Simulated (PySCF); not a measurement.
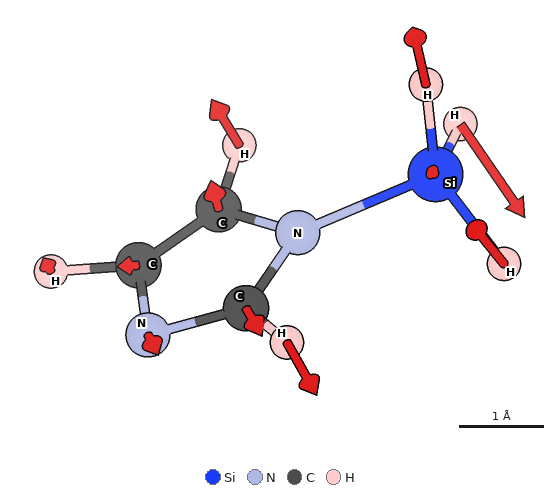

This is a relaxation of C3H6N2Si. The starting structure is drawn; red arrows show the displacements, 2 times their true length. The two geometries are superimposed by the best rigid fit.

A ball-and-stick model, seen from a free direction.

The start comes from GFN2-xTB. Its atoms were then displaced at random by about 0.03 Å.

These are results of PBE0-D3(BJ)/def2-SVP geometry optimisation, gas phase (PySCF 2.14.0, density-fitted response routines), not measurements. 

Question: Atoms of which element are displaced furthest, and by how much?

Answer: Hydrogen: up to 0.69 Å, against 0.24 Å for carbon.

Question: What happened in the run?

Answer: The energy falls by 1.400 eV in 17 geometry steps. The largest move after the best rigid fit is that of an H atom, 0.69 Å. By element the largest moves are H 0.69 Å, C 0.24 Å, N 0.19 Å, Si 0.09 Å. Some distances before and after: C–C 1.208 → 1.371 Å, C–H 1.180 → 1.090 Å, H–Si 1.407 → 1.487 Å, N–Si 1.828 → 1.776 Å. Among the angles between lasting bonds that change: N–Si–H 100.3° → 109.5°, N–C–H 112.8° → 121.8°, C–C–N 116.6° → 110.4°. Among other motions, torsion angles change about N–Si by about 40°. The run took 90 s on 1 thread of Arm Neoverse V1, on a shared host.
